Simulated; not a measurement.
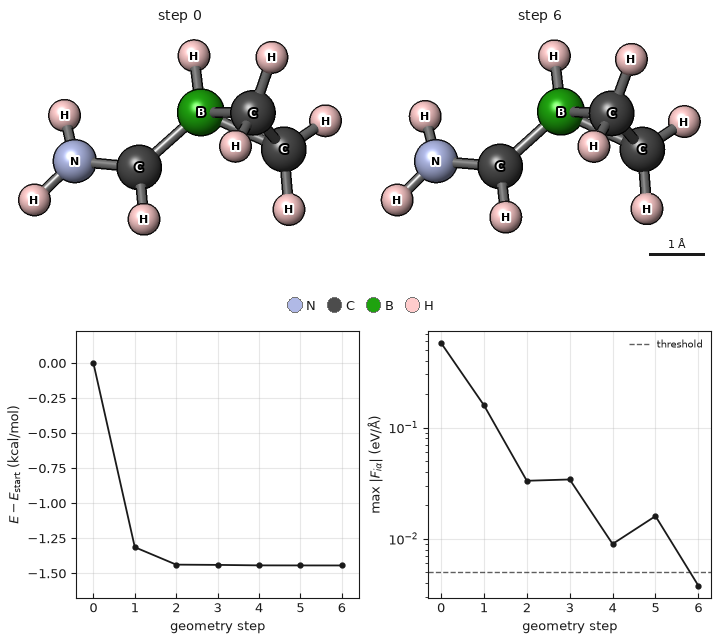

First and last geometry of a relaxation of C3H8BN, with the history of the run. A ball-and-stick model, seen at a tilt.

The start comes from PBE-D4/def2-SVP.

These are results of RKS PBE0-D4/def2-TZVP, not measurements.

Input
```yaml
crystal:
  periodic: [false, false, false]
  atoms:
    - {symbol: N, position_ang: [-2.161797, -0.516599, 0.736341]}
    - {symbol: C, position_ang: [-0.866008, -0.578008, 0.402094]}
    - {symbol: B, position_ang: [-0.032544, 0.553278, -0.142866]}
    - {symbol: C, position_ang: [1.588391, 0.447301, 0.226166]}
    - {symbol: C, position_ang: [1.213392, 0.060384, -1.133704]}
    - {symbol: H, position_ang: [-2.664565, 0.366562, 0.625179]}
    - {symbol: H, position_ang: [-2.688202, -1.310587, 1.101495]}
    - {symbol: H, position_ang: [-0.429093, -1.583491, 0.565492]}
    - {symbol: H, position_ang: [-0.543551, 1.652817, -0.314219]}
    - {symbol: H, position_ang: [1.919117, -0.329555, 0.933387]}
    - {symbol: H, position_ang: [2.034905, 1.438571, 0.402658]}
    - {symbol: H, position_ang: [1.381802, 0.765345, -1.962998]}
    - {symbol: H, position_ang: [1.268552, -1.000619, -1.424225]}
basis:
  gaussian: {orbitals: def2-TZVP}
hamiltonian: {xc: pbe0, dispersion: d4}
relax: {f_tol: 0.005, max_steps: 150}
```

Run as
```bash
dft run in.yaml --threads 4 --pin off --events-out ev --progress --plain --max-ram 10444MiB
```

Read the history and describe the run.

It converged. H7 moves most after the best rigid fit: 0.057 Å. By element the largest moves are H 0.057 Å, C 0.029 Å, N 0.029 Å, B 0.018 Å. Near-neighbour distances that change, for instance: B3–H9 1.225 → 1.203 Å, C4–H10 1.101 → 1.084 Å, C2–H8 1.108 → 1.091 Å, B3–C4 1.666 → 1.649 Å. The energy falls by 1.44 kcal/mol in 6 geometry steps. The largest force component goes from 0.58 to 0.0038 eV/Å. Cost: 24 s on 4 threads of Arm Neoverse V1 (shared host).

```
step  E − E(0), kcal/mol  largest force component, eV/Å
   0                0.00                         0.5769
   1               -1.31                         0.1588
   2               -1.44                         0.0332
   3               -1.44                         0.0341
   4               -1.44                         0.0090
   5               -1.44                         0.0160
   6               -1.44                         0.0038
```
